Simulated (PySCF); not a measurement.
# C₃H₁₀BNO₂Si₂: what the fields show

The calculation's input:

```
{"job": {"kind": "nmr", "xc": "PBE0", "basis": "pcSseg-1"}, "charge": 0, "multiplicity": 1}
Si    -1.520577    -1.721332    -0.005581
N     -1.168734     0.032785    -0.032093
Si    -2.243714     1.409457    -0.069611
C      0.158522     0.118488    -0.006626
O      0.718263    -1.037378     0.027974
B      2.254254    -1.221325     0.046804
O      2.937218     0.136255     0.101205
C      2.267877     1.216006     0.060335
C      0.899519     1.316004    -0.004835
H     -2.989122    -1.682372    -0.034913
H     -1.051410    -2.325092    -1.241769
H     -1.098676    -2.274566     1.270580
H     -3.584209     0.843546    -0.094419
H     -2.008365     2.199103     1.140662
H     -1.953954     2.177129    -1.282271
H      2.569298    -1.752908    -0.972815
H      2.531723    -1.817923     1.038989
H      2.869664     2.126298     0.086991
H      0.402620     2.267074    -0.036069
```

Command:

```sh
OMP_NUM_THREADS=1 python probes_run.py task.json out
```

Geometry: GFN2-xTB.

Theory: PBE0/pcSseg-1, SCF density, gas phase, non-relativistic (PySCF 2.14.0).

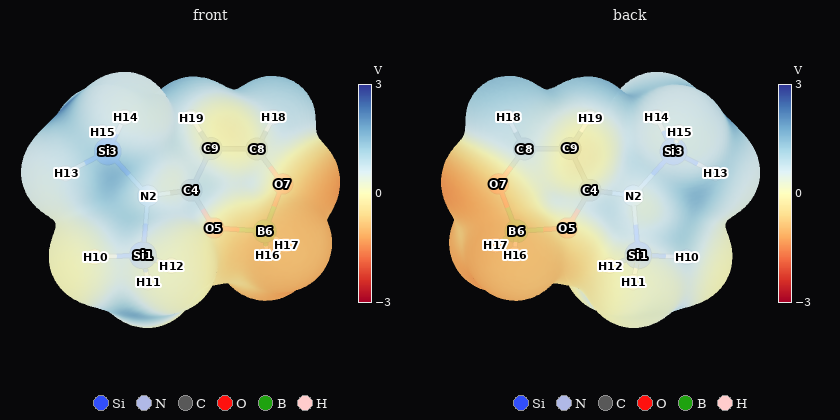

Figure 1. The molecular electrostatic potential painted on the density surface at 0.002 e/bohr³, seen from the front and from behind; red is negative and blue positive.

Which sites attract a positive test charge, and which a negative one?

A positive charge is drawn to the negative regions and a negative charge to the positive ones. The most negative region (about −1.3 V, or −30 kcal/mol for a unit charge) lies over O7, the most positive (about +1.9 V, or +44 kcal/mol for a unit charge) over Si3. O7 is a likely acceptor of a hydrogen bond.

How polar is the molecule by this calculation?

Its dipole moment is 4.94 D.

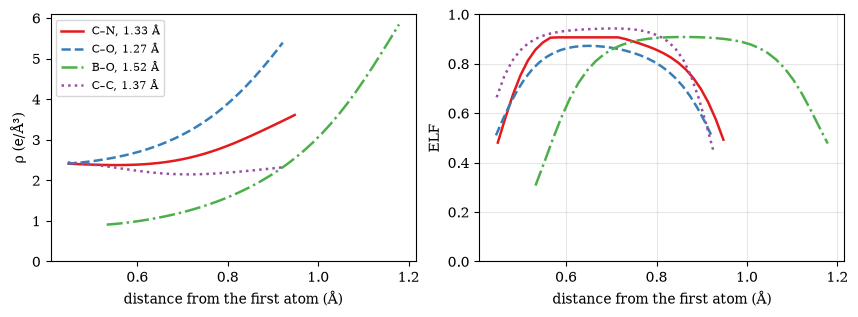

Figure 2. Total electron density and ELF along straight lines between neighbouring atoms. The curves leave out the atomic cores.

Compare the contacts.

C–N (1.33 Å): ρ at the midpoint is about 2.5 e/Å³; the ELF peaks at about 0.90 between the atoms: localised, covalent bonding.
C–O (1.27 Å): the density is about 2.8 e/Å³ at the midpoint; the ELF peaks at about 0.85 between the atoms; a polar covalent bond.
B–O (1.52 Å): the density is about 1.4 e/Å³ at the midpoint; the ELF peaks at about 0.90 between the atoms; a polar covalent bond.
C–C (1.37 Å): ρ at the midpoint is about 2.2 e/Å³; the ELF peaks at about 0.95 between the atoms, as expected for localised, covalent bonding.

The PBE0/pcSseg-1 NMR shielding run behind this (19 atoms in its input) took 52 s (wall time) on one thread of Arm Neoverse V1, with a peak memory of 1 GiB. The host was shared, so the time is rough.
